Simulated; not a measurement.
## Molecular dynamics of Si$_{2}$H$_{6}$Se (part 1 of 3)

Si$_{2}$H$_{6}$Se, computed with RKS r2SCANh-D4/def2-SVP.

It belongs to a series of runs on one base structure; here: dynamics from the highest image of the converged band.

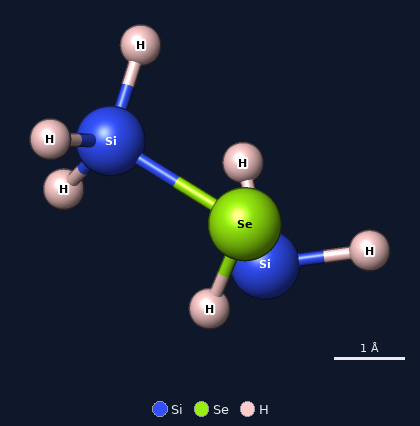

*The input geometry (ball-and-stick view, seen at a tilt).*

**Summary**

```csv
quantity,value
outcome,finished
mean temperature over the second half,1557 K
trajectory,"200 steps, 100 fs"
ensemble,nve
temperature in the input,100.0 K
time step,0.5 fs
potential energy (last step),−81188.4104 eV
mean-field energy (last step),−81188.3546 eV
largest force (length of the vector) (last step),1.513 eV/Å
hardware,"2 threads of Intel Xeon (Sapphire Rapids), 16 GiB of memory available, shared host"
wall time,9.3 min (CPU time 18 min)
peak memory,0.26 GiB
```

**Remarks**

So short a trajectory is not equilibrated.

**Input file**
```yaml
crystal:
  periodic: [false, false, false]
  atoms:
    - { symbol: Si, position_ang: [-1.44305, 1.027474, -1.069578] }
    - { symbol: Se, position_ang: [1.184338, 0.312896, -0.94415] }
    - { symbol: Si, position_ang: [0.741595, -0.997579, 0.911056] }
    - { symbol: H, position_ang: [0.074681, -0.344162, -1.736972] }
    - { symbol: H, position_ang: [-1.008671, 2.437696, -1.438439] }
    - { symbol: H, position_ang: [-1.423344, 1.251871, 0.44041] }
    - { symbol: H, position_ang: [1.764653, -2.072376, 1.003621] }
    - { symbol: H, position_ang: [-0.62013, -1.56228, 0.726185] }
    - { symbol: H, position_ang: [0.818329, -0.099943, 2.090766] }
basis:
  gaussian: { orbitals: def2-SVP }
hamiltonian:
  xc: r2scanh
  dispersion: d4
md:
  timestep: 0.5
  n_steps: 200
  ensemble: nve
  temperature: 100.0
  initial_velocities: maxwell_boltzmann
  seed: 2922
```

Launch command:
```bash
dft run input.yaml --threads 2 --pin off --max-ram 3072MiB --backend cpu --events-out ev --progress --plain --runs-dir out
```

**What the program printed**
```
Engine: dft, x86_64-unknown-linux-gnu
Functional definition: r2SCANh
  parameter a = 0.1
  parameter k0 = 0.174
  parameter k1 = 0.065
  parameter a1 = 4.9479
  exchange = (1 - a)*r2scan_x(k0 = k0, k1 = k1, a1 = a1) + a*exact_x
  correlation = r2scan_c
1011 factors; integrals over basis functions are off by at most 2.6e-4 eV
mean field evaluation 1: about -81185.4251 eV, gradient 1.3e1 eV
mean field evaluation 2: about -81185.2179 eV, gradient 1.5e1 eV
mean field evaluation 4: about -81186.1361 eV, gradient 7.2e-1 eV
mean field evaluation 8: about -81186.1377 eV, gradient 1.2e-2 eV
mean field -81186.13768616 eV, -2983.5355300259 hartree, gradient 4.4e-5 eV, S^2 0.000000; 0 other end points of the search recorded, 0 dependent functions left out
the calculation of the forces begins
reference -81186.13769540 eV, -2983.5355303653 hartree; 34, 34 occupied and 64, 64 virtual orbitals, 1011 factors
md step     0: t =     0.00 fs  T =   100.0 K  F+E_penalty+E_count = -81186.19854627 eV  E_kin = 0.090482 eV  conserved = -81186.10806427 eV  (24 SCF iters)
these checks for a lower state are left out or cut short: starts, cluster_reference, orbital_swaps, neighbouring_geometries, increment
1011 factors; integrals over basis functions are off by at most 2.6e-4 eV
mean field evaluation 16: about -81186.1372 eV, gradient 3.7e-1 eV
mean field -81186.13724293 eV, -2983.5355137373 hartree, gradient 1.6e-5 eV, S^2 0.000000; 0 other end points of the search recorded, 0 dependent functions left out
the calculation of the forces begins
reference -81186.13725216 eV, -2983.5355140767 hartree; 34, 34 occupied and 64, 64 virtual orbitals, 1011 factors
md step     1: t =     0.50 fs  T =    99.5 K  F+E_penalty+E_count = -81186.19811529 eV  E_kin = 0.090053 eV  conserved = -81186.10806241 eV  (23 SCF iters)
[... from here on the SCF iterations and repeated set-up lines of each step are left out, up to the last step ...]
md step     2: t =     1.00 fs  T =    98.0 K  F+E_penalty+E_count = -81186.19669327 eV  E_kin = 0.088637 eV  conserved = -81186.10805577 eV  (22 SCF iters)
md step     3: t =     1.50 fs  T =    95.4 K  F+E_penalty+E_count = -81186.19438737 eV  E_kin = 0.086342 eV  conserved = -81186.10804543 eV  (22 SCF iters)
md step     4: t =     2.00 fs  T =    92.1 K  F+E_penalty+E_count = -81186.19136374 eV  E_kin = 0.083331 eV  conserved = -81186.10803288 eV  (23 SCF iters)
md step     5: t =     2.50 fs  T =    88.2 K  F+E_penalty+E_count = -81186.18782389 eV  E_kin = 0.079804 eV  conserved = -81186.10801978 eV  (22 SCF iters)
md step     6: t =     3.00 fs  T =    84.0 K  F+E_penalty+E_count = -81186.18397795 eV  E_kin = 0.075970 eV  conserved = -81186.10800778 eV  (23 SCF iters)
md step     7: t =     3.50 fs  T =    79.6 K  F+E_penalty+E_count = -81186.18001881 eV  E_kin = 0.072021 eV  conserved = -81186.10799816 eV  (23 SCF iters)
md step     8: t =     4.00 fs  T =    75.3 K  F+E_penalty+E_count = -81186.17610116 eV  E_kin = 0.068109 eV  conserved = -81186.10799178 eV  (22 SCF iters)
md step     9: t =     4.50 fs  T =    71.1 K  F+E_penalty+E_count = -81186.17232797 eV  E_kin = 0.064339 eV  conserved = -81186.10798889 eV  (22 SCF iters)
md step    10: t =     5.00 fs  T =    67.1 K  F+E_penalty+E_count = -81186.16874615 eV  E_kin = 0.060757 eV  conserved = -81186.10798922 eV  (22 SCF iters)
md step    11: t =     5.50 fs  T =    63.4 K  F+E_penalty+E_count = -81186.16535138 eV  E_kin = 0.057360 eV  conserved = -81186.10799183 eV  (22 SCF iters)
md step    12: t =     6.00 fs  T =    59.8 K  F+E_penalty+E_count = -81186.16210188 eV  E_kin = 0.054106 eV  conserved = -81186.10799563 eV  (22 SCF iters)
md step    13: t =     6.50 fs  T =    56.3 K  F+E_penalty+E_count = -81186.15893763 eV  E_kin = 0.050939 eV  conserved = -81186.10799909 eV  (22 SCF iters)
md step    14: t =     7.00 fs  T =    52.8 K  F+E_penalty+E_count = -81186.15580373 eV  E_kin = 0.047803 eV  conserved = -81186.10800086 eV  (22 SCF iters)
md step    15: t =     7.50 fs  T =    49.4 K  F+E_penalty+E_count = -81186.15267261 eV  E_kin = 0.044673 eV  conserved = -81186.10799975 eV  (22 SCF iters)
md step    16: t =     8.00 fs  T =    45.9 K  F+E_penalty+E_count = -81186.14956277 eV  E_kin = 0.041568 eV  conserved = -81186.10799499 eV  (22 SCF iters)
md step    17: t =     8.50 fs  T =    42.6 K  F+E_penalty+E_count = -81186.14654995 eV  E_kin = 0.038563 eV  conserved = -81186.10798660 eV  (22 SCF iters)
md step    18: t =     9.00 fs  T =    39.6 K  F+E_penalty+E_count = -81186.14376801 eV  E_kin = 0.035793 eV  conserved = -81186.10797513 eV  (22 SCF iters)
md step    19: t =     9.50 fs  T =    37.0 K  F+E_penalty+E_count = -81186.14139955 eV  E_kin = 0.033438 eV  conserved = -81186.10796180 eV  (22 SCF iters)
md step    20: t =    10.00 fs  T =    35.0 K  F+E_penalty+E_count = -81186.13965615 eV  E_kin = 0.031708 eV  conserved = -81186.10794826 eV  (22 SCF iters)
md step    21: t =    10.50 fs  T =    34.1 K  F+E_penalty+E_count = -81186.13875157 eV  E_kin = 0.030816 eV  conserved = -81186.10793606 eV  (25 SCF iters)
md step    22: t =    11.00 fs  T =    34.2 K  F+E_penalty+E_count = -81186.13887372 eV  E_kin = 0.030946 eV  conserved = -81186.10792763 eV  (22 SCF iters)
md step    23: t =    11.50 fs  T =    35.6 K  F+E_penalty+E_count = -81186.14015623 eV  E_kin = 0.032232 eV  conserved = -81186.10792401 eV  (22 SCF iters)
md step    24: t =    12.00 fs  T =    38.4 K  F+E_penalty+E_count = -81186.14266021 eV  E_kin = 0.034735 eV  conserved = -81186.10792522 eV  (22 SCF iters)
md step    25: t =    12.50 fs  T =    42.5 K  F+E_penalty+E_count = -81186.14636799 eV  E_kin = 0.038437 eV  conserved = -81186.10793110 eV  (22 SCF iters)
md step    26: t =    13.00 fs  T =    47.8 K  F+E_penalty+E_count = -81186.15118801 eV  E_kin = 0.043247 eV  conserved = -81186.10794055 eV  (22 SCF iters)
md step    27: t =    13.50 fs  T =    54.2 K  F+E_penalty+E_count = -81186.15697269 eV  E_kin = 0.049021 eV  conserved = -81186.10795207 eV  (22 SCF iters)
md step    28: t =    14.00 fs  T =    61.4 K  F+E_penalty+E_count = -81186.16354380 eV  E_kin = 0.055580 eV  conserved = -81186.10796356 eV  (23 SCF iters)
md step    29: t =    14.50 fs  T =    69.3 K  F+E_penalty+E_count = -81186.17072250 eV  E_kin = 0.062749 eV  conserved = -81186.10797363 eV  (24 SCF iters)
md step    30: t =    15.00 fs  T =    77.8 K  F+E_penalty+E_count = -81186.17835504 eV  E_kin = 0.070374 eV  conserved = -81186.10798077 eV  (24 SCF iters)
md step    31: t =    15.50 fs  T =    86.6 K  F+E_penalty+E_count = -81186.18633382 eV  E_kin = 0.078349 eV  conserved = -81186.10798499 eV  (25 SCF iters)
md step    32: t =    16.00 fs  T =    95.7 K  F+E_penalty+E_count = -81186.19460438 eV  E_kin = 0.086619 eV  conserved = -81186.10798560 eV  (25 SCF iters)
md step    33: t =    16.50 fs  T =   105.2 K  F+E_penalty+E_count = -81186.20316607 eV  E_kin = 0.095182 eV  conserved = -81186.10798387 eV  (25 SCF iters)
md step    34: t =    17.00 fs  T =   115.0 K  F+E_penalty+E_count = -81186.21205763 eV  E_kin = 0.104076 eV  conserved = -81186.10798114 eV  (24 SCF iters)
md step    35: t =    17.50 fs  T =   125.3 K  F+E_penalty+E_count = -81186.22133742 eV  E_kin = 0.113358 eV  conserved = -81186.10797933 eV  (25 SCF iters)
md step    36: t =    18.00 fs  T =   136.0 K  F+E_penalty+E_count = -81186.23105722 eV  E_kin = 0.123077 eV  conserved = -81186.10797973 eV  (25 SCF iters)
md step    37: t =    18.50 fs  T =   147.3 K  F+E_penalty+E_count = -81186.24123715 eV  E_kin = 0.133253 eV  conserved = -81186.10798413 eV  (25 SCF iters)
md step    38: t =    19.00 fs  T =   159.0 K  F+E_penalty+E_count = -81186.25184061 eV  E_kin = 0.143847 eV  conserved = -81186.10799365 eV  (25 SCF iters)
md step    39: t =    19.50 fs  T =   171.0 K  F+E_penalty+E_count = -81186.26275679 eV  E_kin = 0.154748 eV  conserved = -81186.10800904 eV  (25 SCF iters)
md step    40: t =    20.00 fs  T =   183.2 K  F+E_penalty+E_count = -81186.27379145 eV  E_kin = 0.165761 eV  conserved = -81186.10803026 eV  (25 SCF iters)
md step    41: t =    20.50 fs  T =   195.2 K  F+E_penalty+E_count = -81186.28466944 eV  E_kin = 0.176613 eV  conserved = -81186.10805647 eV  (25 SCF iters)
md step    42: t =    21.00 fs  T =   206.6 K  F+E_penalty+E_count = -81186.29505052 eV  E_kin = 0.186965 eV  conserved = -81186.10808550 eV  (25 SCF iters)
md step    43: t =    21.50 fs  T =   217.1 K  F+E_penalty+E_count = -81186.30456029 eV  E_kin = 0.196446 eV  conserved = -81186.10811465 eV  (25 SCF iters)
md step    44: t =    22.00 fs  T =   226.2 K  F+E_penalty+E_count = -81186.31283124 eV  E_kin = 0.204690 eV  conserved = -81186.10814134 eV  (24 SCF iters)
md step    45: t =    22.50 fs  T =   233.6 K  F+E_penalty+E_count = -81186.31954679 eV  E_kin = 0.211384 eV  conserved = -81186.10816298 eV  (24 SCF iters)
md step    46: t =    23.00 fs  T =   239.1 K  F+E_penalty+E_count = -81186.32448737 eV  E_kin = 0.216311 eV  conserved = -81186.10817625 eV  (24 SCF iters)
md step    47: t =    23.50 fs  T =   242.5 K  F+E_penalty+E_count = -81186.32758587 eV  E_kin = 0.219410 eV  conserved = -81186.10817538 eV  (25 SCF iters)
md step    48: t =    24.00 fs  T =   244.1 K  F+E_penalty+E_count = -81186.32900519 eV  E_kin = 0.220850 eV  conserved = -81186.10815524 eV  (25 SCF iters)
md step    49: t =    24.50 fs  T =   244.4 K  F+E_penalty+E_count = -81186.32921814 eV  E_kin = 0.221108 eV  conserved = -81186.10810970 eV  (25 SCF iters)
md step    50: t =    25.00 fs  T =   244.3 K  F+E_penalty+E_count = -81186.32907918 eV  E_kin = 0.221042 eV  conserved = -81186.10803752 eV  (25 SCF iters)
md step    51: t =    25.50 fs  T =   245.2 K  F+E_penalty+E_count = -81186.32984065 eV  E_kin = 0.221900 eV  conserved = -81186.10794054 eV  (25 SCF iters)
md step    52: t =    26.00 fs  T =   249.0 K  F+E_penalty+E_count = -81186.33309504 eV  E_kin = 0.225266 eV  conserved = -81186.10782948 eV  (25 SCF iters)
md step    53: t =    26.50 fs  T =   257.4 K  F+E_penalty+E_count = -81186.34060680 eV  E_kin = 0.232884 eV  conserved = -81186.10772232 eV  (25 SCF iters)
md step    54: t =    27.00 fs  T =   272.3 K  F+E_penalty+E_count = -81186.35404376 eV  E_kin = 0.246404 eV  conserved = -81186.10764011 eV  (24 SCF iters)
md step    55: t =    27.50 fs  T =   295.1 K  F+E_penalty+E_count = -81186.37465468 eV  E_kin = 0.267051 eV  conserved = -81186.10760324 eV  (25 SCF iters)
md step    56: t =    28.00 fs  T =   326.4 K  F+E_penalty+E_count = -81186.40297125 eV  E_kin = 0.295347 eV  conserved = -81186.10762429 eV  (25 SCF iters)
md step    57: t =    28.50 fs  T =   365.7 K  F+E_penalty+E_count = -81186.43863900 eV  E_kin = 0.330937 eV  conserved = -81186.10770188 eV  (24 SCF iters)
md step    58: t =    29.00 fs  T =   411.8 K  F+E_penalty+E_count = -81186.48045658 eV  E_kin = 0.372636 eV  conserved = -81186.10782026 eV  (25 SCF iters)
md step    59: t =    29.50 fs  T =   462.7 K  F+E_penalty+E_count = -81186.52663075 eV  E_kin = 0.418678 eV  conserved = -81186.10795291 eV  (25 SCF iters)
md step    60: t =    30.00 fs  T =   516.3 K  F+E_penalty+E_count = -81186.57518699 eV  E_kin = 0.467116 eV  conserved = -81186.10807062 eV  (24 SCF iters)
md step    61: t =    30.50 fs  T =   570.6 K  F+E_penalty+E_count = -81186.62441828 eV  E_kin = 0.516268 eV  conserved = -81186.10814996 eV  (24 SCF iters)
md step    62: t =    31.00 fs  T =   624.5 K  F+E_penalty+E_count = -81186.67325155 eV  E_kin = 0.565074 eV  conserved = -81186.10817801 eV  (25 SCF iters)
md step    63: t =    31.50 fs  T =   677.8 K  F+E_penalty+E_count = -81186.72145824 eV  E_kin = 0.613307 eV  conserved = -81186.10815160 eV  (25 SCF iters)
md step    64: t =    32.00 fs  T =   731.2 K  F+E_penalty+E_count = -81186.76968404 eV  E_kin = 0.661602 eV  conserved = -81186.10808221 eV  (25 SCF iters)
md step    65: t =    32.50 fs  T =   786.1 K  F+E_penalty+E_count = -81186.81929756 eV  E_kin = 0.711312 eV  conserved = -81186.10798544 eV  (24 SCF iters)
md step    66: t =    33.00 fs  T =   844.7 K  F+E_penalty+E_count = -81186.87214500 eV  E_kin = 0.764264 eV  conserved = -81186.10788143 eV  (24 SCF iters, 3 dispersion substeps)
md step    67: t =    33.50 fs  T =   909.0 K  F+E_penalty+E_count = -81186.93024124 eV  E_kin = 0.822450 eV  conserved = -81186.10779116 eV  (25 SCF iters, 3 dispersion substeps)
md step    68: t =    34.00 fs  T =   981.1 K  F+E_penalty+E_count = -81186.99544400 eV  E_kin = 0.887710 eV  conserved = -81186.10773394 eV  (25 SCF iters, 3 dispersion substeps)
md step    69: t =    34.50 fs  T =  1062.6 K  F+E_penalty+E_count = -81187.06915558 eV  E_kin = 0.961430 eV  conserved = -81186.10772514 eV  (24 SCF iters, 3 dispersion substeps)
md step    70: t =    35.00 fs  T =  1154.2 K  F+E_penalty+E_count = -81187.15208419 eV  E_kin = 1.044311 eV  conserved = -81186.10777305 eV  (24 SCF iters, 3 dispersion substeps)
md step    71: t =    35.50 fs  T =  1255.7 K  F+E_penalty+E_count = -81187.24409564 eV  E_kin = 1.136215 eV  conserved = -81186.10788074 eV  (23 SCF iters, 3 dispersion substeps)
md step    72: t =    36.00 fs  T =  1366.1 K  F+E_penalty+E_count = -81187.34415184 eV  E_kin = 1.236106 eV  conserved = -81186.10804536 eV  (24 SCF iters, 3 dispersion substeps)
md step    73: t =    36.50 fs  T =  1483.3 K  F+E_penalty+E_count = -81187.45034151 eV  E_kin = 1.342085 eV  conserved = -81186.10825682 eV  (24 SCF iters, 3 dispersion substeps)
md step    74: t =    37.00 fs  T =  1604.2 K  F+E_penalty+E_count = -81187.56000342 eV  E_kin = 1.451502 eV  conserved = -81186.10850176 eV  (24 SCF iters, 3 dispersion substeps)
md step    75: t =    37.50 fs  T =  1725.4 K  F+E_penalty+E_count = -81187.66991131 eV  E_kin = 1.561146 eV  conserved = -81186.10876492 eV  (24 SCF iters, 3 dispersion substeps)
md step    76: t =    38.00 fs  T =  1842.9 K  F+E_penalty+E_count = -81187.77649511 eV  E_kin = 1.667465 eV  conserved = -81186.10903042 eV  (25 SCF iters, 3 dispersion substeps)
md step    77: t =    38.50 fs  T =  1952.6 K  F+E_penalty+E_count = -81187.87607306 eV  E_kin = 1.766788 eV  conserved = -81186.10928465 eV  (24 SCF iters, 3 dispersion substeps)
md step    78: t =    39.00 fs  T =  2050.7 K  F+E_penalty+E_count = -81187.96506339 eV  E_kin = 1.855547 eV  conserved = -81186.10951680 eV  (23 SCF iters, 3 dispersion substeps)
md step    79: t =    39.50 fs  T =  2133.5 K  F+E_penalty+E_count = -81188.04016644 eV  E_kin = 1.930449 eV  conserved = -81186.10971727 eV  (23 SCF iters, 3 dispersion substeps)
md step    80: t =    40.00 fs  T =  2197.8 K  F+E_penalty+E_count = -81188.09851840 eV  E_kin = 1.988638 eV  conserved = -81186.10988058 eV  (28 SCF iters, 3 dispersion substeps)
md step    81: t =    40.50 fs  T =  2241.1 K  F+E_penalty+E_count = -81188.13780228 eV  E_kin = 2.027799 eV  conserved = -81186.11000296 eV  (27 SCF iters, 3 dispersion substeps)
md step    82: t =    41.00 fs  T =  2261.5 K  F+E_penalty+E_count = -81188.15633027 eV  E_kin = 2.046252 eV  conserved = -81186.11007847 eV  (27 SCF iters, 3 dispersion substeps)
md step    83: t =    41.50 fs  T =  2257.9 K  F+E_penalty+E_count = -81188.15312229 eV  E_kin = 2.043018 eV  conserved = -81186.11010407 eV  (26 SCF iters, 3 dispersion substeps)
md step    84: t =    42.00 fs  T =  2230.1 K  F+E_penalty+E_count = -81188.12795799 eV  E_kin = 2.017880 eV  conserved = -81186.11007842 eV  (24 SCF iters, 3 dispersion substeps)
md step    85: t =    42.50 fs  T =  2178.8 K  F+E_penalty+E_count = -81188.08140571 eV  E_kin = 1.971406 eV  conserved = -81186.10999983 eV  (24 SCF iters, 3 dispersion substeps)
md step    86: t =    43.00 fs  T =  2105.3 K  F+E_penalty+E_count = -81188.01483018 eV  E_kin = 1.904959 eV  conserved = -81186.10987077 eV  (27 SCF iters, 3 dispersion substeps)
md step    87: t =    43.50 fs  T =  2012.2 K  F+E_penalty+E_count = -81187.93035479 eV  E_kin = 1.820660 eV  conserved = -81186.10969436 eV  (27 SCF iters, 3 dispersion substeps)
md step    88: t =    44.00 fs  T =  1902.4 K  F+E_penalty+E_count = -81187.83078989 eV  E_kin = 1.721310 eV  conserved = -81186.10947982 eV  (27 SCF iters, 3 dispersion substeps)
md step    89: t =    44.50 fs  T =  1779.7 K  F+E_penalty+E_count = -81187.71950269 eV  E_kin = 1.610266 eV  conserved = -81186.10923637 eV  (27 SCF iters, 3 dispersion substeps)
```
